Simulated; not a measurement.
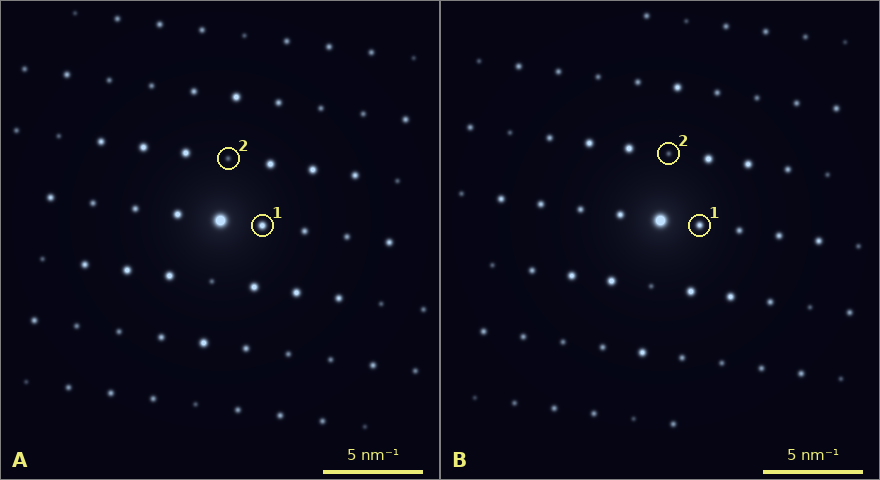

Kinematic electron diffraction patterns (120 kV, B = 0.5 Å², same scale) along [110] of the run's own cell, for the start and the end of one relaxation of SiAs2Pt2 with DFT, PAW plane waves, r2scan. k mesh 7×7×7. The start is a generated model structure, and the relaxation ends in the nearest stationary point of its symmetry, not necessarily the ground state. Spot 1 is 0 0 -1 and spot 2 is -1 1 0 in both.

Start structure:

```yaml
crystal:
  lattice:
    - [0.00000, 4.18204, 0.00000]
    - [4.18204, 0.00000, 0.00000]
    - [2.09102, 2.09102, -4.93722]
  atoms:
    - { symbol: Si, position: [0.00000, 0.00000, 0.00000] }
    - { symbol: Pt, position: [0.75000, 0.25000, 0.50000] }
    - { symbol: Pt, position: [0.25000, 0.75000, 0.50000] }
    - { symbol: As, position: [0.38420, 0.38420, 0.23160] }
    - { symbol: As, position: [0.61580, 0.61580, 0.76840] }
```

Which pattern belongs to the start structure, and which to the relaxed one?

B is the start: its cell gives d(1) = 4.937 Å, d(2) = 2.957 Å and an angle of 90.0°. A is the relaxed structure, with d(1) = 4.630 Å (-6.2 %), d(2) = 3.189 Å (+7.9 %) and 90.0°.

Name reflections whose intensity changes strongly on relaxation.

0 0 3 goes from 34 to 16 % of the strongest spot; 1 -1 3 goes from 22 to 45 % of the strongest spot; 2 -2 1 goes from 15 to 26 % of the strongest spot.

What did the relaxation do to the structure and the energy?

The volume changed by +9.1 % to 18.84 Å³ an atom; with the mean shift removed, the atoms moved by up to 0.17 Å relative to the cell; the space group stayed I4/mmm (No. 139); the free energy fell by 84 meV an atom. Relaxed cell: a = 4.511 Å, b = 4.511 Å, c = 5.622 Å, α = 66.35°, β = 66.35°, γ = 90.00°.

The run behind this (5 atoms in its input) took 1.9 min of wall time on 2 threads of Arm Neoverse V1. The command was `dft run input.yaml --threads 2 --pin off --max-ram 3584MiB --backend cpu --events-out ev --progress --plain --runs-dir out`. The host was shared with other jobs. The program was a development build.
